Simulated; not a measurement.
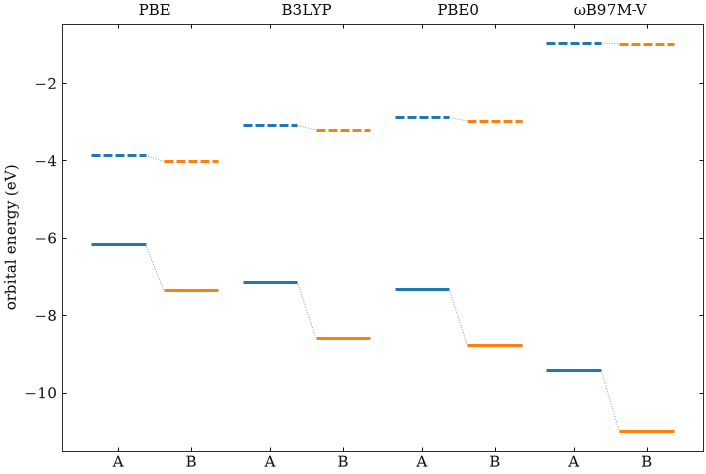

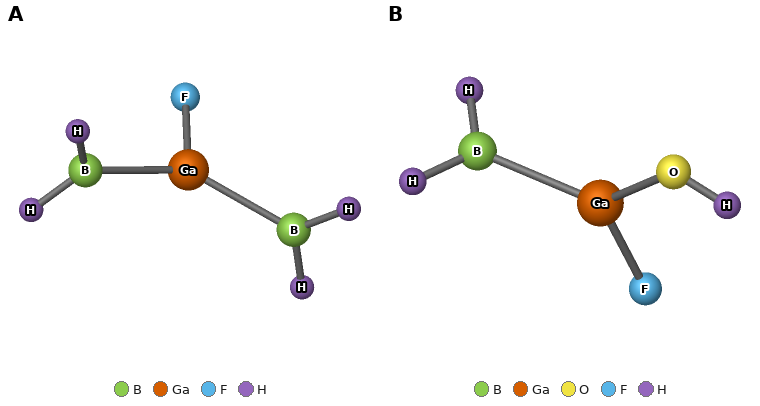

One change: A, GaB₂H₄F (SMILES [BH2][Ga]([BH2])[F]), becomes B, GaBH₃OF (SMILES [BH2][Ga]([OH])[F]). BH₂ on Ga is replaced by OH. HOMO (solid) and LUMO (dashed) computed in def2-TZVPP at PBE0-D4/def2-TZVP geometries, both minima by their frequencies, gas phase.

What does the change do to HOMO and LUMO?

PBE: the HOMO falls by 1.19 eV, the LUMO falls by 0.15 eV, and the separation goes from 2.30 to 3.33 eV. B3LYP: the HOMO falls by 1.45 eV, the LUMO falls by 0.12 eV, and the separation goes from 4.04 to 5.37 eV. PBE0: the HOMO falls by 1.45 eV, the LUMO falls by 0.10 eV, and the separation goes from 4.45 to 5.80 eV. ωB97M-V: the HOMO falls by 1.58 eV, the LUMO falls by 0.02 eV, and the separation goes from 8.47 to 10.02 eV.

Do the functionals agree on the effect?

They agree on the direction for both levels; the HOMO shift lies between −1.58 and −1.19 eV and the LUMO shift between −0.15 and −0.02 eV, while the separations themselves differ by up to 6.7 eV between functionals.
